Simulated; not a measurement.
# Simulated STM of Rh(110)-(1x2)-O, top site, part 2 of 3

What would an STM show on Rh(110)-(1x2)-O, top site at several biases?

Plane-wave DFT, PBE-D3(BJ), built-in PAW (the session's first sound run).

So far, work function, upper face (eV): step 2 (relaxing the slab) 6.25.

**3. Band densities for the images**

This step: plane-wave DFT, PBE-D3(BJ), built-in PAW; Tersoff-Hamann images.

In the Tersoff-Hamann model the current follows the density of the states between the Fermi level and the bias, at the tip's place. That density is a faint tail, so the mesh is dense, empty bands are added and converged tightly, and narrow windows give the spectrum.

Contents of input.yaml:

```yaml
crystal:
  lattice:
    - [7.6, 0.0, 0.0]
    - [0.0, 2.6870057685, 0.0]
    - [0.0, 0.0, 24.4952036547]
  atoms:
    - { symbol: Rh, position: [0.0, 0.0, 0.3470067087] }
    - { symbol: Rh, position: [0.5, 0.0, 0.3470067087] }
    - { symbol: Rh, position: [0.25, 0.5, 0.4018542986] }
    - { symbol: Rh, position: [0.75, 0.5, 0.4018542986] }
    - { symbol: Rh, position: [0.0, 0.0, 0.4547721294] }
    - { symbol: Rh, position: [0.5, 0.0, 0.455855535] }
    - { symbol: Rh, position: [0.2433544947, 0.5, 0.5140803036] }
    - { symbol: Rh, position: [0.7566455053, 0.5, 0.5140803036] }
    - { symbol: Rh, position: [0.0, 0.0, 0.5676082604] }
    - { symbol: Rh, position: [0.5, 0.0, 0.5611071455] }
    - { symbol: O, position: [0.0, 0.0, 0.637698559] }
kpoints:
  mp_grid: { grid: [8, 22, 1] }
hamiltonian:
  xc: pbe
  dispersion: d3bj
scf:
  occupations: { method: fermi_dirac, width: 0.05 }
  convergence: { dr2_threshold: 1.0e-09 }
  n_extra_bands: 23
efield:
  axis: 3
  dipole_correction: true
  ramp_position: 0.97
  ramp_width: 0.06
output:
  band_densities:
    - { e_range: [-0.2, 0] }
    - { e_range: [-0.7, 0] }
    - { e_range: [-1.5, 0] }
    - { e_range: [0, 0.2] }
    - { e_range: [0, 0.7] }
    - { e_range: [0, 1.5] }
    - { e_range: [-2.0, -1.8] }
    - { e_range: [-1.8, -1.6] }
    - { e_range: [-1.6, -1.4] }
    - { e_range: [-1.4, -1.2] }
    - { e_range: [-1.2, -1.0] }
    - { e_range: [-1.0, -0.8] }
    - { e_range: [-0.8, -0.6] }
    - { e_range: [-0.6, -0.4] }
    - { e_range: [-0.4, -0.2] }
    - { e_range: [0.2, 0.4] }
    - { e_range: [0.4, 0.6] }
    - { e_range: [0.6, 0.8] }
    - { e_range: [0.8, 1.0] }
    - { e_range: [1.0, 1.2] }
    - { e_range: [1.2, 1.4] }
    - { e_range: [1.4, 1.6] }
    - { e_range: [1.6, 1.8] }
    - { e_range: [1.8, 2.0] }
  band_residual_tolerance: 0.0001
  dos: { projected: true, e_range: [-5, 4] }
  write_potential: true
  write_density: true
  volumetric_format: npy
```

Run with:

```console
$ dft run input.yaml --threads 4 --pin off --max-ram 6144MiB --backend cpu --events-out ev --progress --plain --runs-dir out
```

Numbers of over 12 decimals in the logs are rounded to 6 here.

Log:

```text
[...]
Crystal: 11 atoms, lattice volume = 500.223 Å³
Basis set: ecut = 420 eV, 9853 PW (Γ)
Bands: 111, of which v1, the nominal top of the filled ones, is band 88 counted from 1 (87 counted from 0)
Symmetry: 4 space group operations
[...]
k-points: 60 of 176
[...]
SCF iter   1: F=—  HF=-64593.076317 eV  |F-HF|=—  |Δ(HF+E_count)|=         —  Δρ=1.38e-2  dr2=4.73e0  ethr=1.77e-3  p=-0.167 e·Å  D=-6.04e-2 V/Å  ΔV_dip=1.48 eV  dr2_dipole=9.13e-1  V_vac-E_F(+/−)=5.93/4.45 eV  ⟨swp⟩=8.0  Hψ=29356  notcnv=0  defer=277
[...]
SCF iter  13: F=-64592.990827 eV  HF=-64592.990827 eV  |F-HF|=1.83e-9  |Δ(HF+E_count)|=   1.72e-8  Δρ=2.03e-7  dr2=2.60e-10  ethr=1.00e-12  p=-0.181 e·Å  D=-6.55e-2 V/Å  ΔV_dip=1.60 eV  dr2_dipole=7.37e-12  V_vac-E_F(+/−)=6.25/4.64 eV  ⟨swp⟩=22.0  Hψ=27599  notcnv=0
SCF 1 converged in 13 iterations: F = -64592.990827 eV  dr2 = 2.60e-10
[...]
NSCF: frozen V_eff on 14 k-points
efield: sawtooth ramp at fractional position 0.9700 (kept from the solve that this one continues, or follows in the run), width 0.0600; the density the first Hamiltonian is built on has a dipole p = -0.181 e·Å; the dipole correction subtracts the counter field D = -6.55e-2 V/Å, which shifts the + side's vacuum level by +1.60 eV against the − side's; the planar-averaged density in the ramp window peaks in size at 3.9e-6 e/Å³
[...]
SCF converged after 13 iterations
Free energy (F): -64592.990827 eV
[...]
Internal energy: -64592.825207 eV  (E = F + TS)
E sigma→0 (E₀):  -64592.908017 eV
Entropy (-TS):   -0.165620 eV (-15.056 meV/atom)
Fermi energy:    2.377870 eV
Dipole field:    D = -0.065497 V/Å  (p = -0.181061 e·Å, saw-weighted, corrected)
Work function:   Φ+ = 6.2465 eV   Φ− = 4.6421 eV
[...]
--- Band table (eV; the first three rows and the last of 60) ---
  k-point 0: bands = [... 84 lower, 1.7163, 2.1206, 2.1773, 2.3848, 2.3918, 2.5984, 2.6155, 2.7187, ... 19 higher]
  k-point 1: bands = [... 84 lower, 1.7899, 2.0798, 2.1509, 2.2688, 2.3081, 2.4342, 2.5661, 2.7151, ... 19 higher]
  k-point 2: bands = [... 84 lower, 1.8703, 1.8964, 2.0596, 2.0972, 2.1542, 2.2205, 2.4531, 2.4791, ... 19 higher]
  k-point 59: bands = [... 84 lower, 2.3634, 2.4924, 2.7030, 2.7955, 3.0468, 3.0486, 3.1573, 3.1768, ... 19 higher]
--- Band densities, each state counted as filled ---
  window                                       electrons  max residual (eV)  cut levels
  e_range: [-0.2, 0]                            4.238636             4.8e-6           0
  e_range: [-0.7, 0]                           12.147727             4.8e-6           0
  e_range: [-1.5, 0]                           25.261364             4.8e-6           0
  e_range: [0, 0.2]                             3.363636             3.3e-5           0
  e_range: [0, 0.7]                            13.318182             4.7e-5           0
  e_range: [0, 1.5]                            17.761364             4.8e-5           0
  e_range: [-2, -1.8]                           2.965909             2.7e-6           0
  e_range: [-1.8, -1.6]                         2.886364             2.7e-6           0
  e_range: [-1.6, -1.4]                         3.159091             2.7e-6           0
  e_range: [-1.4, -1.2]                         3.181818             2.7e-6           0
  e_range: [-1.2, -1]                           2.772727             2.7e-6           0
  e_range: [-1, -0.8]                           3.375000             2.8e-6           0
  e_range: [-0.8, -0.6]                         3.522727             2.5e-6           0
  e_range: [-0.6, -0.4]                         3.227273             2.7e-6           0
  e_range: [-0.4, -0.2]                         3.375000             2.8e-6           0
  e_range: [0.2, 0.4]                           3.852273             3.4e-5           0
  e_range: [0.4, 0.6]                           3.988636             4.7e-5           0
  e_range: [0.6, 0.8]                           3.806818             4.8e-5           0
  e_range: [0.8, 1]                             1.056818             4.5e-5           0
  e_range: [1, 1.2]                             0.693182             4.5e-5           0
  e_range: [1.2, 1.4]                           0.704545             3.2e-5           0
  e_range: [1.4, 1.6]                           0.636364             4.8e-5           0
  e_range: [1.6, 1.8]                           0.636364             4.5e-5           0
  e_range: [1.8, 2]                             0.897727             5.0e-5           0
```

The job ended after 2.3 min (4 threads of AMD EPYC 7B13 (Zen 3), shared host; peak memory 3.7 GiB; 8.9 min of CPU time).

In the SCF lines HF is the Harris–Foulkes energy and dr2 the Hartree energy of the density residual, in eV; the loop may stop once dr2 is under the threshold and the program's other checks hold. Hψ counts applications of the Hamiltonian.

Numbers from this step:

```yaml
energy_at_zero_smearing: -64592.9080 eV
work_function_upper_face: 6.246 eV
work_function_lower_face: 4.642 eV
dipole_along_the_normal: -0.1811 e·Å
decay_constant_at_minus_0p2_v: 1.451 Å⁻¹
decay_constant_at_minus_0p7_v: 1.466 Å⁻¹
decay_constant_at_minus_1p5_v: 1.482 Å⁻¹
decay_constant_at_plus_0p2_v: 1.439 Å⁻¹
decay_constant_at_plus_0p7_v: 1.402 Å⁻¹
decay_constant_at_plus_1p5_v: 1.317 Å⁻¹
step_between_the_vacuum_levels: 1.604 eV
```

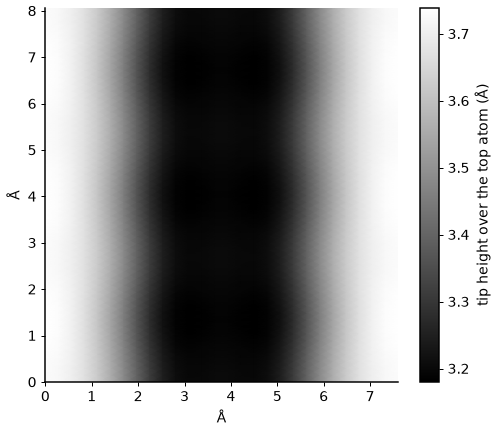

Tip height over the top atom over a1 and a2. Constant current at the density 1.036e-06 e/Å^3, sample bias +0.7 V. The cell is repeated, with its origin at the lower left corner.

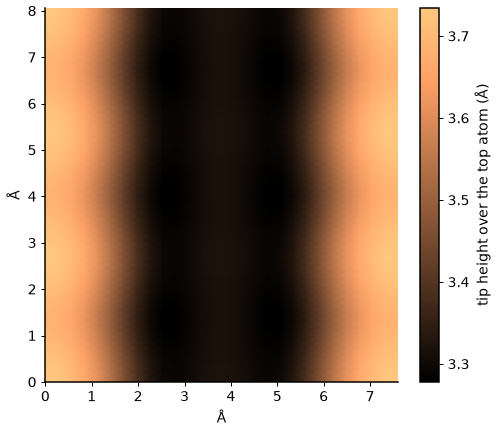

Tip height over the top atom over a1 and a2. Constant current at the density 2.515e-06 e/Å^3, sample bias +1.5 V. The cell is repeated, with its origin at the lower left corner.

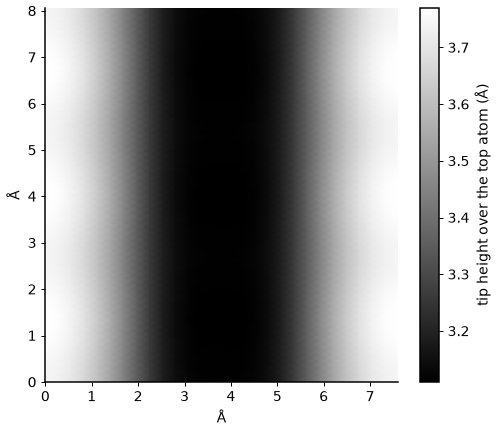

Tip height over the top atom over a1 and a2. Constant current at the density 5.986e-07 e/Å^3, sample bias -0.7 V. The cell is repeated, with its origin at the lower left corner.

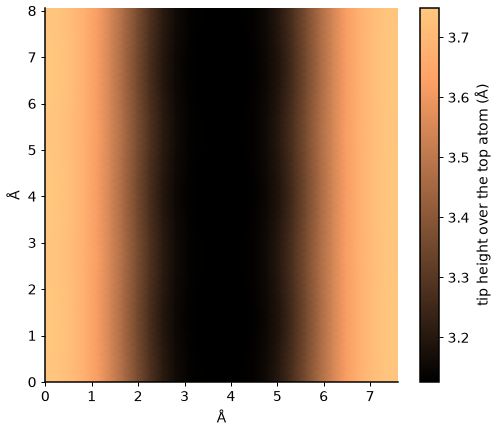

Tip height over the top atom over a1 and a2. Constant current at the density 8.956e-07 e/Å^3, sample bias -1.5 V. The cell is repeated, with its origin at the lower left corner.

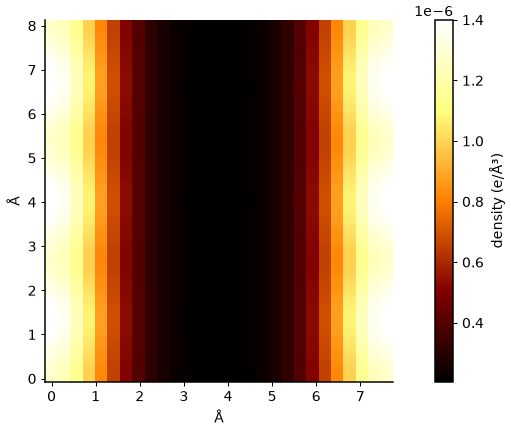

Density over a1 and a2. Constant height 3.5 Å over the top atom, sample bias -0.7 V. The cell is repeated, with its origin at the lower left corner.

Local density of states 4 A over the top atom against energy, zero at the Fermi level; values in e/(Å³ eV):

| energy (eV) | mean over the cell | over O (atom 11) | over Rh (atom 9) |
| --- | --- | --- | --- |
| -1.90 | 1.3e-7 | 3.5e-7 | 3.5e-7 |
| -1.70 | 1.2e-7 | 3.1e-7 | 3.1e-7 |
| -1.50 | 8.5e-8 | 1.8e-7 | 1.8e-7 |
| -1.30 | 8.6e-8 | 1.6e-7 | 1.6e-7 |
| -1.10 | 4.5e-8 | 1.0e-7 | 1.0e-7 |
| -0.90 | 6.6e-8 | 1.4e-7 | 1.4e-7 |
| -0.70 | 1.3e-7 | 2.8e-7 | 2.8e-7 |
| -0.50 | 1.4e-7 | 2.9e-7 | 2.9e-7 |
| -0.30 | 2.1e-7 | 4.5e-7 | 4.5e-7 |
| -0.10 | 2.9e-7 | 5.3e-7 | 5.3e-7 |
| 0.10 | 2.2e-7 | 3.5e-7 | 3.5e-7 |
| 0.30 | 3.0e-7 | 5.4e-7 | 5.4e-7 |
| 0.50 | 5.7e-7 | 1.1e-6 | 1.1e-6 |
| 0.70 | 4.1e-7 | 7.5e-7 | 7.5e-7 |
| 0.90 | 4.1e-7 | 5.9e-7 | 5.9e-7 |
| 1.10 | 5.0e-7 | 9.1e-7 | 9.1e-7 |
| 1.30 | 7.4e-7 | 1.3e-6 | 1.3e-6 |
| 1.50 | 1.1e-6 | 1.9e-6 | 1.9e-6 |
| 1.70 | 1.1e-6 | 2.2e-6 | 2.2e-6 |
| 1.90 | 2.2e-6 | 4.9e-6 | 4.9e-6 |

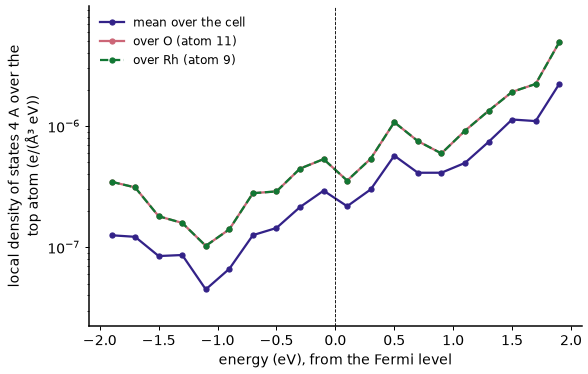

Local density of states 4 A over the top atom, plotted against energy.

States from 0 to 0.2 eV. Table of planar mean of the window's density by height over the top atom:

| height over the top atom (Å) | planar mean of the window's density (e/Å³) |
| --- | --- |
| 1.50 | 8.7e-5 |
| 1.75 | 3.8e-5 |
| 2.00 | 1.7e-5 |
| 2.25 | 7.9e-6 |
| 2.50 | 3.7e-6 |
| 2.75 | 1.7e-6 |
| 3.00 | 8.1e-7 |
| 3.25 | 3.9e-7 |
| 3.50 | 1.9e-7 |
| 3.75 | 9.0e-8 |
| 4.00 | 4.4e-8 |
| 4.25 | 2.1e-8 |
| 4.50 | 1.0e-8 |
| 4.75 | 5.2e-9 |
| 5.00 | 2.6e-9 |
| 5.25 | 1.3e-9 |
| 5.50 | 6.4e-10 |
| 5.75 | 3.2e-10 |
| 6.00 | 1.6e-10 |
| 6.25 | 7.6e-11 |
| 6.50 | 3.6e-11 |
| 6.75 | 1.6e-11 |
| 7.00 | 6.7e-12 |

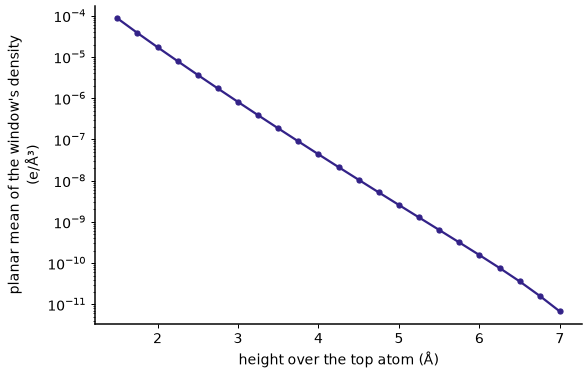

Planar mean of the window's density, plotted against height over the top atom.

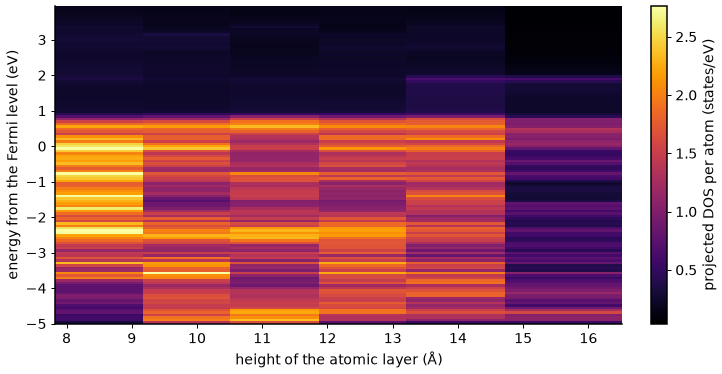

Projected DOS per atom over height of the atomic layer and energy from the Fermi level. Layers: Rh2 Rh2 Rh2 Rh2 Rh2 O from below.

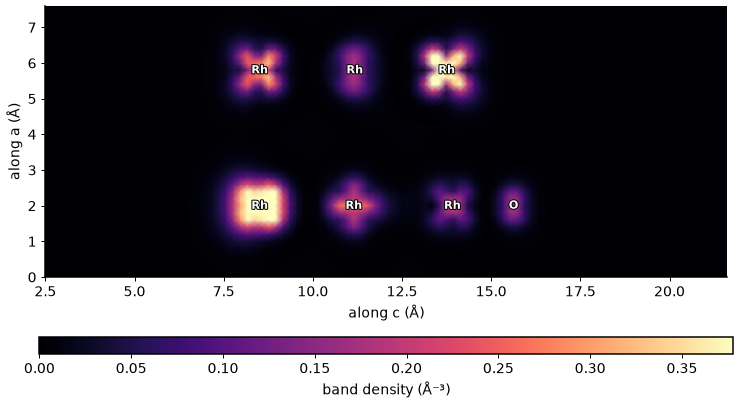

Band density in the ca plane at fractional y = 0.000, with atoms of Rh and O within 0.2 Å of it. The map starts off the cell's origin, so that atoms lie inside it. The far vacuum is left out of the map.

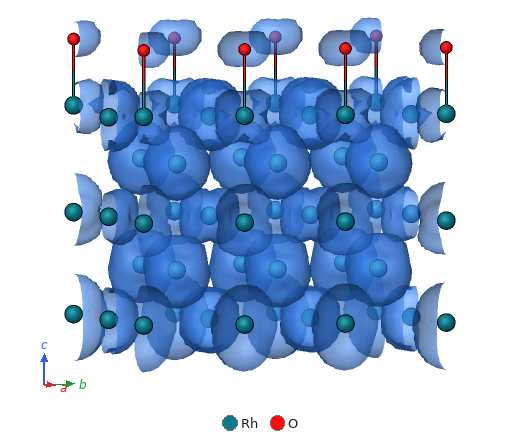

Surface of band density = 0.04 Å⁻³, which holds about 70 % of the integral of its size. 1×3×1 cells are drawn.

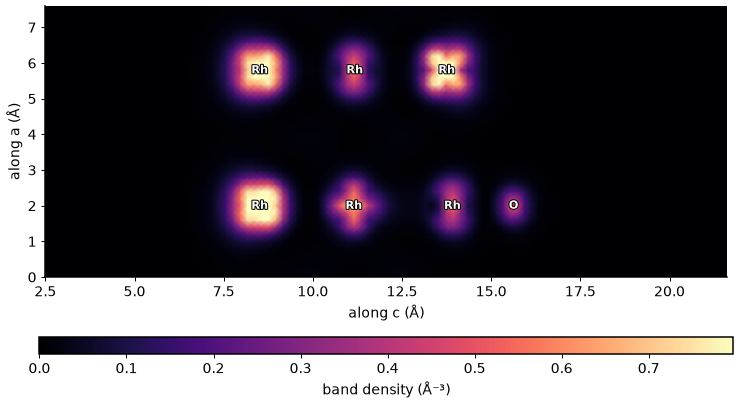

Band density in the ca plane at fractional y = 0.000, with atoms of Rh and O within 0.2 Å of it. The map starts off the cell's origin, so that atoms lie inside it. The far vacuum is left out of the map.

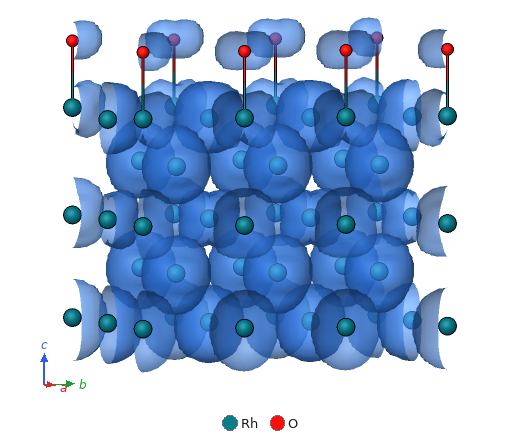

Surface of band density = 0.1 Å⁻³, which holds about 70 % of the integral of its size. 1×3×1 cells are drawn.

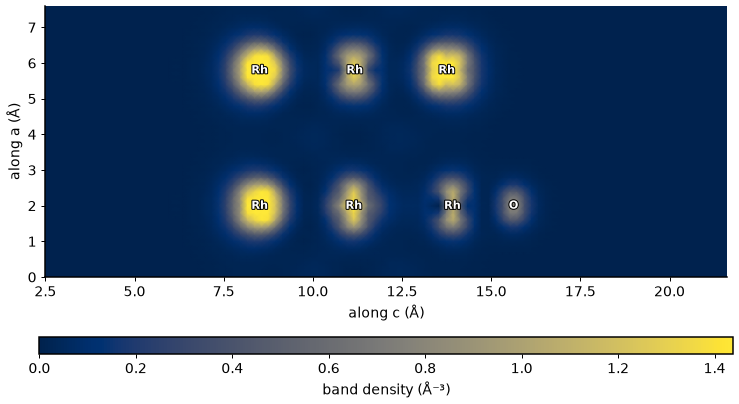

Band density in the ca plane at fractional y = 0.000, with atoms of Rh and O within 0.2 Å of it. The map starts off the cell's origin, so that atoms lie inside it. The far vacuum is left out of the map.

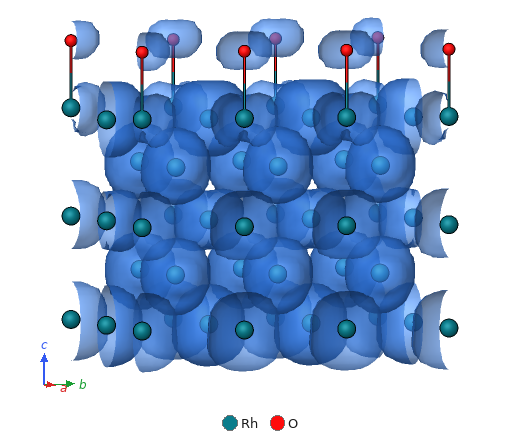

Surface of band density = 0.19 Å⁻³, which holds about 70 % of the integral of its size. 1×3×1 cells are drawn.

By hand: a state at energy E under a flat barrier decays with κ = 0.512 √(barrier in eV) Å⁻¹. For the window at +0.2 V the mean barrier is 6.25 − (+0.10) = 6.15 eV, so κ = 1.27 Å⁻¹ for states at the zone centre; the fit gives 1.44 Å⁻¹. It is larger, as for states with momentum along the surface, which decay faster.

Over the biases and setpoints the corrugation runs from 0.46 to 0.68 Å.

(Part 2 of 3 ends here.)

[Logs are printed without paths, hosts, clocks, repeated set-up lines and the standing remarks that a program may print on its own settings, such as how far it seeks lower states.]

[Hosts, paths, dates, database ids (printed as entryN), source tags and the programs' standing remarks are cut or masked in the printed files.]
